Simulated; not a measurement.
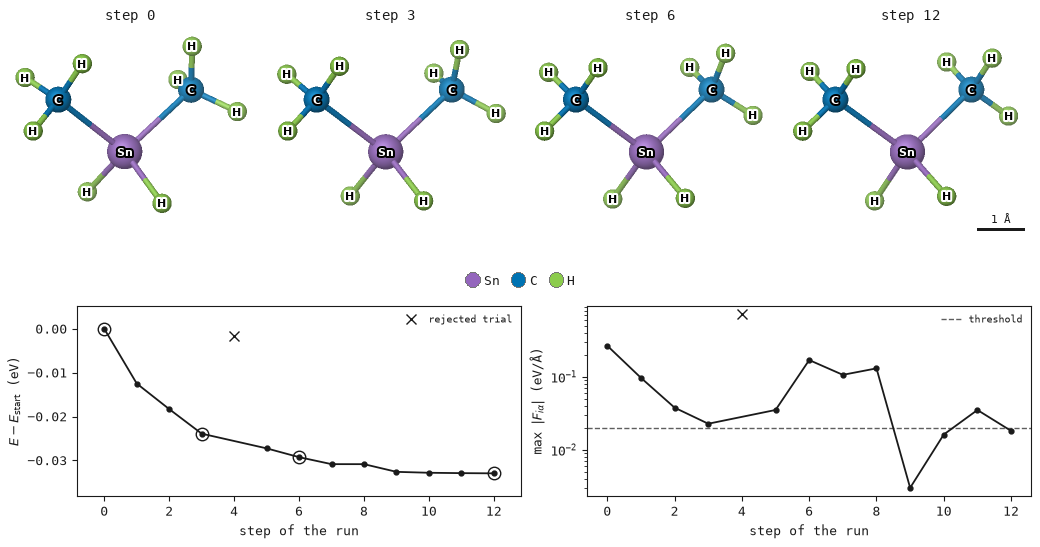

Frames of a relaxation of C2H8Sn, marked on the history of the run. A ball-and-stick model, seen at a tilt.

The run prepares the start of a later molecular dynamics calculation, from a guessed geometry.

Method: RKS PBE-D4/def2-SVP. Set-up: no spin polarisation; force threshold 0.02 eV/Å; at most 40 steps.

> Describe the path.

The energy falls by 0.033 eV in 11 accepted moves (12 points after the start). Largest force component: 0.27 eV/Å at the start, 0.018 eV/Å at the end. The line search rejected the trial step at point 4 of the run, counted from 0. The forces were under the threshold at step 9 (counted from 0), but the run went on from there. An H atom moves most after the best rigid fit: 0.59 Å. By element the largest moves are H 0.59 Å, Sn 0.10 Å, C 0.08 Å. Some distances before and after: C–Sn 2.148 → 2.173 Å, H–Sn 1.740 → 1.736 Å. Among other motions, groups turn about C–Sn by about 35°. Cost: 20 s on 2 threads of Arm Neoverse V1, on a shared host, peak memory 0.13 GiB. From step 0 to 3: an H atom moves most (0.22 Å), energy −0.024 eV. From step 3 to 6: an H atom moves most (0.19 Å), energy −0.005 eV. From step 6 to 12: an H atom moves most (0.19 Å), energy −0.004 eV.

```json
{"step": "0", "E − E(0), eV": "0.0000", "largest force component, eV/Å": "0.2672", "note": ""}
{"step": "1", "E − E(0), eV": "-0.0125", "largest force component, eV/Å": "0.0971", "note": ""}
{"step": "2", "E − E(0), eV": "-0.0183", "largest force component, eV/Å": "0.0379", "note": ""}
{"step": "3", "E − E(0), eV": "-0.0239", "largest force component, eV/Å": "0.0228", "note": ""}
{"step": "4", "E − E(0), eV": "-0.0017", "largest force component, eV/Å": "0.7188", "note": "rejected"}
{"step": "5", "E − E(0), eV": "-0.0273", "largest force component, eV/Å": "0.0352", "note": ""}
{"step": "6", "E − E(0), eV": "-0.0293", "largest force component, eV/Å": "0.1703", "note": ""}
{"step": "7", "E − E(0), eV": "-0.0309", "largest force component, eV/Å": "0.1068", "note": ""}
{"step": "8", "E − E(0), eV": "-0.0309", "largest force component, eV/Å": "0.1310", "note": ""}
{"step": "9", "E − E(0), eV": "-0.0326", "largest force component, eV/Å": "0.0030", "note": ""}
{"step": "10", "E − E(0), eV": "-0.0328", "largest force component, eV/Å": "0.0163", "note": ""}
{"step": "11", "E − E(0), eV": "-0.0329", "largest force component, eV/Å": "0.0352", "note": ""}
{"step": "12", "E − E(0), eV": "-0.0330", "largest force component, eV/Å": "0.0182", "note": ""}
```
